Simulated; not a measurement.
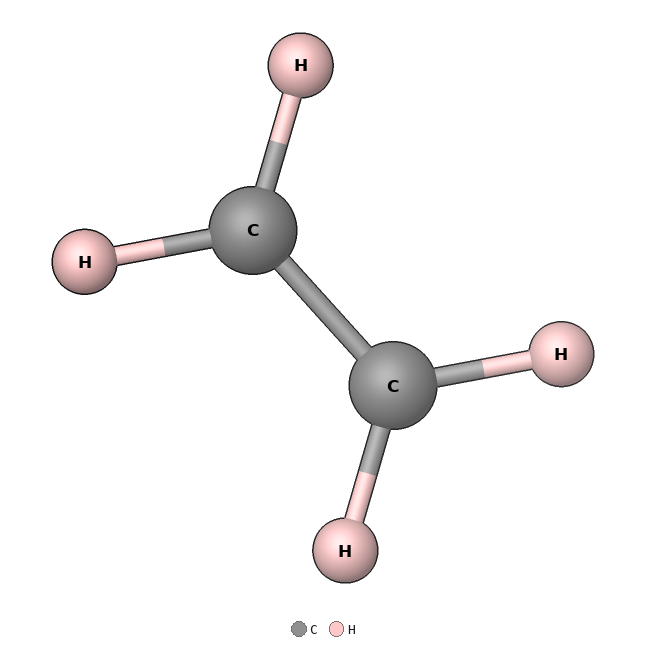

All atoms lie in one plane, which faces the viewer. Computed geometry: PBE0-D4/def2-TZVP optimisation.

**List the symmetry elements and name the point group.**

It has 3 C2 axes, 3 mirror planes and a centre of inversion, so the point group is D2h. The group has 8 operations. The geometry is achiral, and symmetry forbids a dipole moment.

Timing: the PBE0-D4/def2-TZVP relaxation behind this (6 atoms in its input) took 3.7 s of wall time on 8 threads of Intel Xeon at 2.5 GHz. The host was shared, so the time is rough. The program was a development build.
